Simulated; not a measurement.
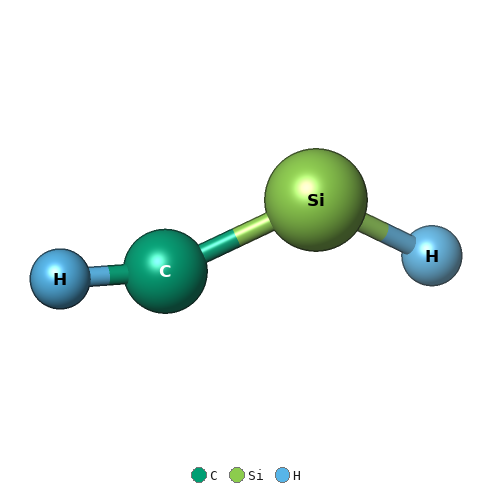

Ball-and-stick drawing of a structure.

Describe the molecule.

It has 4 atoms: 1 carbon, 2 hydrogen and 1 silicon (CH₂Si). As SMILES it reads `C#[SiH]`. Among its groups: Si–H bond. This geometry has Cs symmetry. All atoms lie on one plane. Coordination: 1 C bent; 1 Si bent.

More results for the same structure follow; atom numbers are the same in all pictures, views and colours differ. Computed geometry: PBE0-D4/def2-TZVP optimisation. No frequency run is at hand to confirm it as a minimum.

## Electronic properties

No frequency run is at hand to confirm it as a minimum. Properties computed with RKS PBE0-D4/def2-TZVPP.

**Give the HOMO energy (Kohn–Sham orbital) at this level.**

−6.88 eV.

**Estimate the HOMO–LUMO gap.**

3.80 eV.

## Dipole moment

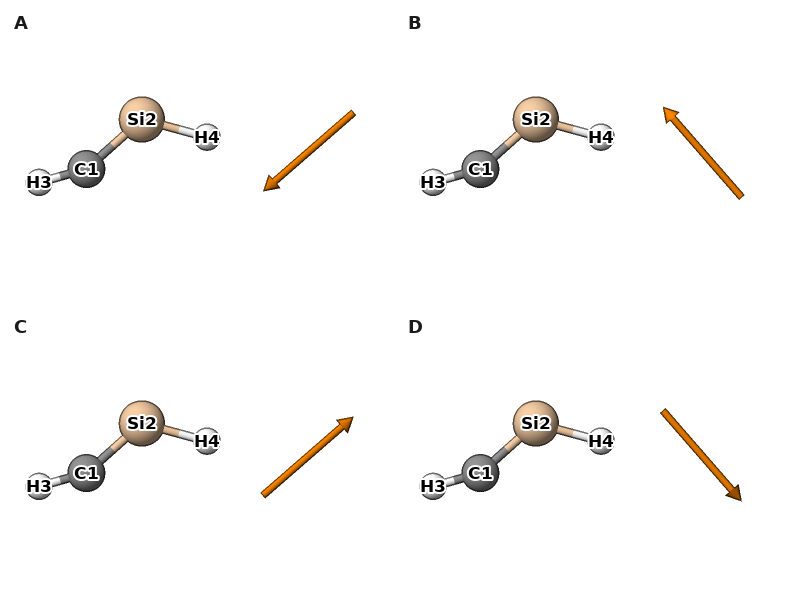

The same molecule four times, each with an arrow. No frequency run is at hand to confirm it as a minimum. Properties computed with RKS PBE0-D4/def2-TZVP.

**Which arrow points along the dipole moment, from the negative to the positive end?**

C. The dipole moment is 1.02 D; it points from the side of H3 to the side of H4 (the outermost atoms at the two ends).

## Charges

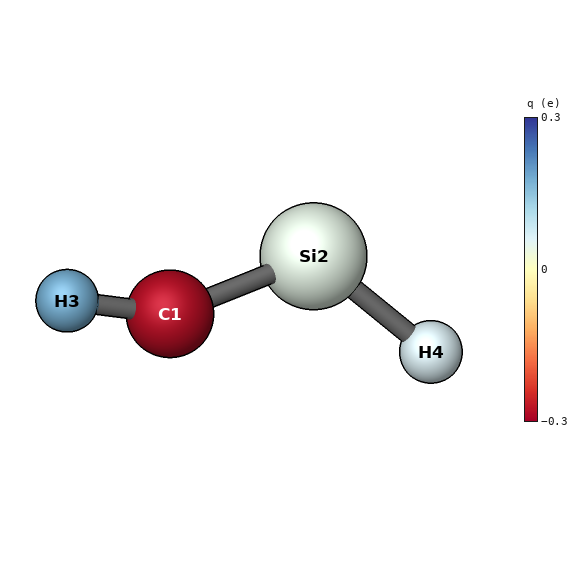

Atoms are coloured by their Mulliken charges. No frequency run is at hand to confirm it as a minimum. Properties computed with RKS PBE0-D4/def2-TZVP.

Give the Mulliken charges atom by atom.

| atom | value (e) |
| --- | --- |
| C1 | −0.28 |
| Si2 | 0.04 |
| H3 | 0.18 |
| H4 | 0.06 |

Mulliken values depend strongly on the basis set and can even reverse the polarity of a bond.

Wall-clock times with 4 atoms in the input: PBE0-D4/def2-TZVPP, 0.55 s; PBE0-D4/def2-TZVP relaxation, 7.5 s. They ran on 2 threads of Arm Neoverse V2. Launch command: `dft run in.yaml --threads 2 --pin off --events-out ev --progress --plain --max-ram 4352MiB`. This isn't a like-for-like benchmark. The hosts were shared with other jobs. The program was a development build.
